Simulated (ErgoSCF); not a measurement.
# PBE/cc-pVDZ run of C2H6O (ethanol)

What is the vertical ionisation energy of C2H6O (ethanol) at PBE/cc-pVDZ? 

The results are computed with ErgoSCF 3.8.

17 further runs of the same task are left out: 3 that didn't finish, 14 set aside as unsound or not needed.

### 1 Starting point

The species is C2H6O (9 atoms), meant as a singlet with charge 0. As SMILES, `CCO`. The shape is that of a PBE0-D4/def2-TZVP optimisation. This is one conformer, not always the lowest.

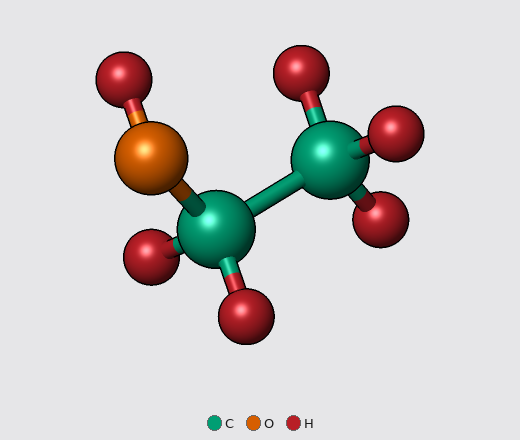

Viewed from a chosen angle; carbon teal, oxygen orange, hydrogen red.

### 2 A single-point energy at PBE/cc-pVDZ

The input, input.xyz:

```xyz
9
C2H6O
C     -0.536400     0.571600    -0.468400
C      0.307400    -0.600000    -0.015300
O      1.205500    -0.261400     1.021600
H     -1.182000     0.285400    -1.302900
H      0.097600     1.400900    -0.789000
H     -1.181600     0.928100     0.340800
H      0.932300    -0.956600    -0.837500
H     -0.337800    -1.437600     0.285600
H      0.695000     0.069600     1.765000
```

The input, job.ego:

```
set_nthreads(1)
molecule "input.xyz"
scf.output_mulliken_pop = 1
XC.sparse_mode = 0
XC.radint = 1e-11
basis = "cc-pVDZ"
XC.angint = 41
scf.max_number_of_iterations = 120
tmpdir = "."
scf.use_diagonalization = 1
run "PBE"
```

The basis set cc-pVDZ is read from a file made from the Basis Set Exchange's data (not shown).

Run with:

```sh
$ ergo job.ego
```

Log:

```text
[...]
INDF Weighted mixed functional:
[...]
INSC Energy   1 =        -55.52812271977
[...]
INDE E_LUMO =          0.03422479764
[...]
INSC Energy  26 =       -154.84133886064  ( diff     -0.000000000000568 )
[...]
RESC CONVERGED after  26 iterations.
RESC FINAL ENERGY:       -154.84133886064
[...]
INSC SCF: dipole_moment_x [atomic units] =      -0.54709228
INSC SCF: dipole_moment_y [atomic units] =       0.09300645
INSC SCF: dipole_moment_z [atomic units] =       0.06842245
[...]
```

It took 32 s on 1 thread of Arm Neoverse V1, shared host; peak memory 0.26 GiB.

### 3 The doublet cation at the same level

The input, run.inp:

```
# single point, C2H6O
set_nthreads("env")
molecule_inline Angstrom
C     -0.536400     0.571600    -0.468400
C      0.307400    -0.600000    -0.015300
O      1.205500    -0.261400     1.021600
H     -1.182000     0.285400    -1.302900
H      0.097600     1.400900    -0.789000
H     -1.181600     0.928100     0.340800
H      0.932300    -0.956600    -0.837500
H     -0.337800    -1.437600     0.285600
H      0.695000     0.069600     1.765000
EOF
tmpdir = "."
spin_polarization = 1
scf.use_diagonalization = 1
basis = "cc-pVDZ"
XC.angint = 41
XC.radint = 1e-11
charge = 1
scf.output_mulliken_pop = 1
scf.max_number_of_iterations = 120
XC.sparse_mode = 0
run "PBE"
```

The basis set cc-pVDZ is read from a file made from the Basis Set Exchange's data (not shown).

Run with:

```sh
$ ergo < run.inp
```

Log:

```text
[...]
INDF Weighted mixed functional:
[...]
INSC Energy   1 =        -54.13739355162
[...]
INDE E_LUMO =         -0.51715471685
[...]
INSC Energy  44 =       -154.47406065700  ( diff     -0.000000000000512 )
[...]
RESC CONVERGED after  44 iterations.
RESC FINAL ENERGY:       -154.47406065700
RESC FINAL <S2> =          0.75180607752
[...]
INSC SCF: dipole_moment_x [atomic units] =       0.08444061
INSC SCF: dipole_moment_y [atomic units] =      -0.28055458
INSC SCF: dipole_moment_z [atomic units] =       0.66258063
[...]
```

Run time: 71 s. Hardware: 1 thread of Arm Neoverse V1, shared host; peak memory 0.26 GiB.

### 4 Results

At PBE/cc-pVDZ:

```
                                          quantity          value
                       singlet C2H6O: total energy  -154.84134 Eh
                      singlet C2H6O: dipole moment         1.42 D
                      doublet cation: total energy  -154.47406 Eh
                              doublet cation: ⟨S²⟩          0.752
vertical ionisation energy (to the doublet cation)       9.994 eV
```

The vertical ionisation energy comes to 9.99 eV (230 kcal/mol). Mulliken charges (singlet C2H6O) run from -0.24 on O3 to +0.12 on H9.
